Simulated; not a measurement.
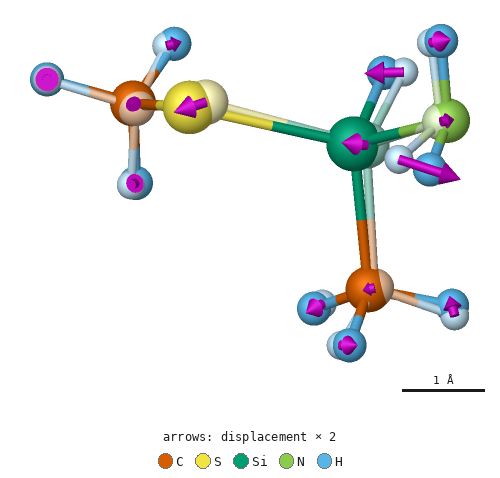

A relaxation of C2H9NSSi. The starting structure is drawn faded, the final one solid; purple arrows show the displacements, 2 times their true length. The two geometries are superimposed by the best rigid fit.

A ball-and-stick model, seen at a tilt.

The run prepares the start of a later molecular dynamics calculation, from a guessed geometry.

Computed with RKS PBE0-D4/STO-3G.

The input:
```yaml
crystal:
  periodic: [false, false, false]
  atoms:
    - { symbol: C, position_ang: [-1.5937, 1.6511, 0.0507] }
    - { symbol: S, position_ang: [0.1522, 1.5745, 0.1459] }
    - { symbol: Si, position_ang: [0.5331, -0.413, -0.5069] }
    - { symbol: C, position_ang: [0.0392, -1.6126, 0.7449] }
    - { symbol: "N", position_ang: [2.2569, -0.4302, -0.6606] }
    - { symbol: H, position_ang: [-2.1203, 0.9902, 0.7061] }
    - { symbol: H, position_ang: [-1.9553, 1.5237, -0.9819] }
    - { symbol: H, position_ang: [-1.9154, 2.7175, 0.3317] }
    - { symbol: H, position_ang: [-0.0082, -0.6078, -1.7924] }
    - { symbol: H, position_ang: [0.2223, -2.6473, 0.4852] }
    - { symbol: H, position_ang: [0.3916, -1.4423, 1.7572] }
    - { symbol: H, position_ang: [-1.1039, -1.5706, 0.8751] }
    - { symbol: H, position_ang: [2.6037, -0.0367, 0.2065] }
    - { symbol: H, position_ang: [2.485, 0.2744, -1.3328] }
basis:
  gaussian: { orbitals: STO-3G }
hamiltonian:
  xc: pbe0
  dispersion: d4
relax:
  f_tol: 0.02
  max_steps: 40
output:
  orbitals: {}
```

Run as
```bash
dft run input.yaml --threads 1 --pin off --max-ram 2048MiB --backend cpu --events-out ev --progress --plain --runs-dir out
```

Question: What did the optimiser do to the structure, and how much energy did it gain?

Answer: Over 9 accepted moves (10 points after the start) the energy falls by 0.601 eV. Largest force component: 3.8 eV/Å at the start, 0.017 eV/Å at the end. The line search rejected the trial step at point 6 of the run, counted from 0. The largest move after the best rigid fit is that of H13, 0.40 Å. By element the largest moves are H 0.40 Å, S 0.22 Å, Si 0.18 Å, C 0.10 Å, N 0.09 Å. Near-neighbour distances that change, for instance: Si3–C4 1.803 → 1.870 Å, C1–S2 1.750 → 1.813 Å, C4–H12 1.151 → 1.094 Å, C1–H8 1.149 → 1.097 Å. Bond angles that change, for instance: S2–Si3–N5 102.4° → 112.6°, C4–Si3–H9 115.9° → 109.6°, Si3–N5–H13 105.1° → 111.0°. The run took 27 s on 1 thread of Intel(R) Xeon(R) Platinum 8488C (Sapphire Rapids) (shared host), peak memory 0.17 GiB.

Limits of the set-up: STO-3G is a minimal basis, so the numbers are rough.
